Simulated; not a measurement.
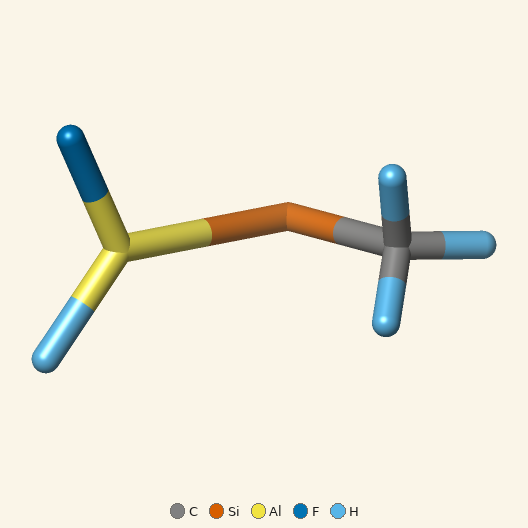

The computed structure is the end point of a PBE0-D4/def2-TZVP optimisation. No frequency run is at hand to confirm it as a minimum. Method: RHF-CCSD(T), frozen core/def2-TZVPP.

**Estimate the T1 diagnostic.**

0.014.

The CCSD(T)/def2-TZVPP run behind this (8 atoms in its input) took 46 s (wall time) on 2 threads of AMD EPYC 7B13. The host was shared, and the program was a development build.
